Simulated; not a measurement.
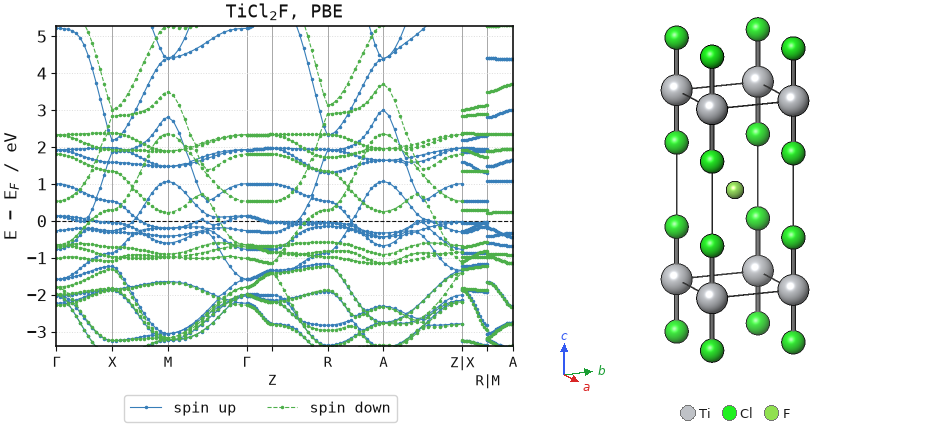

Band structure, beside the structure. Energies are counted from the Fermi level.

System: TiCl2F, space group P4/mmm (No. 123), 4 atoms in the cell.

DFT PBE, scalar-relativistic, plane waves, PAW, spin-polarised, 14×14×6 k mesh.

Is there a gap at the Fermi level?

A metal: bands cross the Fermi level along this path.

Which levels at A lie nearest to the Fermi level?

At A the nearest levels lie 0.33 eV below and 0.25 eV above the Fermi level.

The structure is an invented one, so it need not be a known or stable phase.

Timing: the run behind this (4 atoms in its input, 3 SCF iterations) took 2.1 min on one thread of Intel Xeon at 2.7 GHz, with a peak memory of 0.77 GiB. The host was shared with other jobs. The program was a development build.
